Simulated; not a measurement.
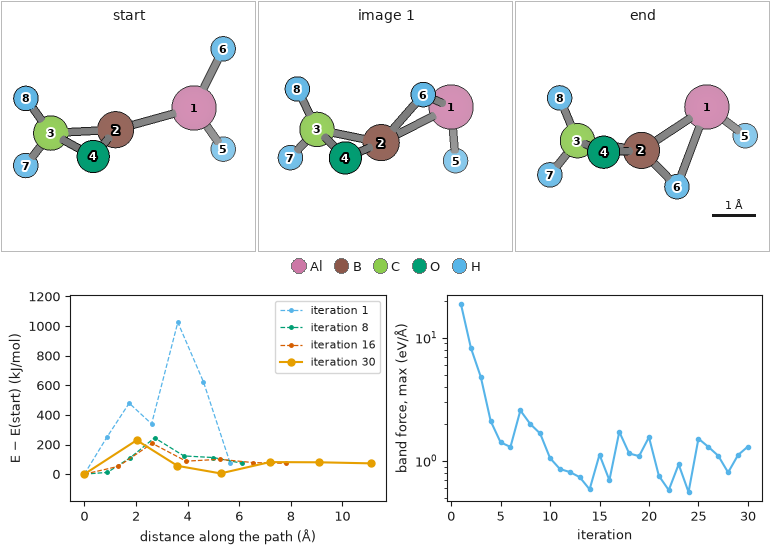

A nudged-elastic-band calculation for CH₄AlBO. Images are numbered from 0 (start) to 6 (end). The plot follows the band through its iterations. A ball-and-stick model, seen at a tilt.

Method: RKS PBE0/def2-SVP. Set-up: 5 movable images; climbing image; force threshold 0.05 eV/Å; iteration limit 30; starting path through a guess of the saddle point.

> Judge this run.

The result isn't final. The band hadn't converged when the run stopped after 30 iterations. The largest component of the band force went from 19 to 1.3 eV/Å. The barrier read from it is provisional: over the last two iterations the highest image moved from 250.0 kJ/mol to 229.3 kJ/mol. The first iteration put the highest image at 1025.4 kJ/mol. Relative to the start the highest point is image 1 at +229.3 kJ/mol and the end lies at +72.8 kJ/mol, but the profile dips to +5.0 kJ/mol at image 3 on the way, so there may be more than one step; on an unconverged band the side maxima are provisional.

Cost: the PBE0/def2-SVP path search behind this (8 atoms in its input) lasted 13 min of wall time on one thread of Intel Xeon Platinum 8259CL (Skylake/Cascade Lake), with a peak memory of 0.17 GiB. The host was shared, and the program was a development build.
